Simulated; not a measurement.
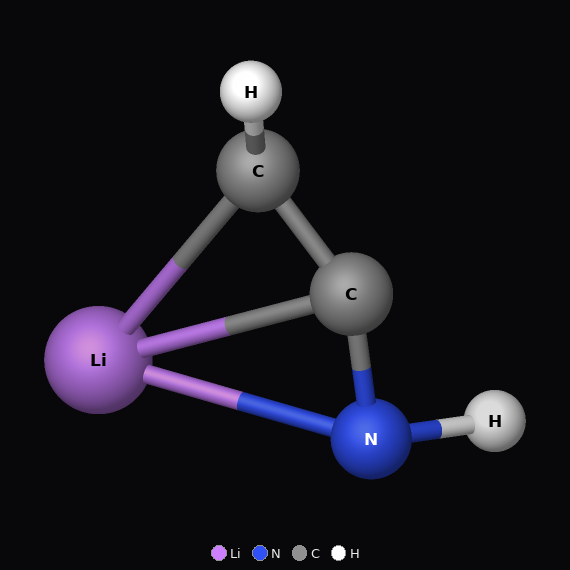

The picture shows the input geometry.

Input file:

```yaml
crystal:
  periodic: [false, false, false]
  atoms:
    - {symbol: Li, position_ang: [-1.458643, -0.722064, -0.407124]}
    - {symbol: N, position_ang: [0.559369, -0.823529, -0.418692]}
    - {symbol: C, position_ang: [0.365625, 0.081637, 0.119646]}
    - {symbol: C, position_ang: [-0.340600, 0.738593, 0.547004]}
    - {symbol: H, position_ang: [1.128418, -0.498224, -1.162265]}
    - {symbol: H, position_ang: [-0.254170, 1.223588, 1.321432]}
basis:
  gaussian: {orbitals: def2-SVP}
hamiltonian: {xc: pbe, dispersion: d4}
relax: {f_tol: 0.03, max_steps: 250}
```

Command:

```sh
dft run in.yaml --threads 2 --pin off --events-out ev --progress --plain --max-ram 4352MiB
```

Result (its end):

```
mean field -3791.98120145 eV, -139.3527388561 hartree, gradient 1.9e-5 eV, S^2 0.000000; 1 other end points of the search recorded, 0 dependent functions left out
the calculation of the forces begins
reference -3791.98127604 eV, -139.3527415972 hartree; 12, 12 occupied and 49, 49 virtual orbitals, 740 factors
Total energy: -3792.06614046 eV, -139.3558603072 hartree
Atom 0 at    -1.331017    -0.686162    -0.402262 Å, force     0.012043     0.002835     0.002980 eV/Å
Atom 1 at     0.645715    -0.966225    -0.603506 Å, force     0.001198    -0.014333    -0.019952 eV/Å
Atom 2 at     0.354760     0.081974     0.104678 Å, force     0.016122    -0.004817     0.005544 eV/Å
Atom 3 at    -0.456987     0.874768     0.703998 Å, force    -0.024724     0.016387     0.003108 eV/Å
Atom 4 at     1.241431    -0.774282    -1.422444 Å, force    -0.006388    -0.000011     0.006318 eV/Å
Atom 5 at    -0.453904     1.469929     1.619536 Å, force     0.001748    -0.000061     0.002003 eV/Å
Dipole moment:    -0.610952    -0.325152    -0.361873 e Å
```

Cost: the run behind this (6 atoms in its input) took 11 s on 2 threads of Arm Neoverse V2. The host was shared, and the program was a development build.
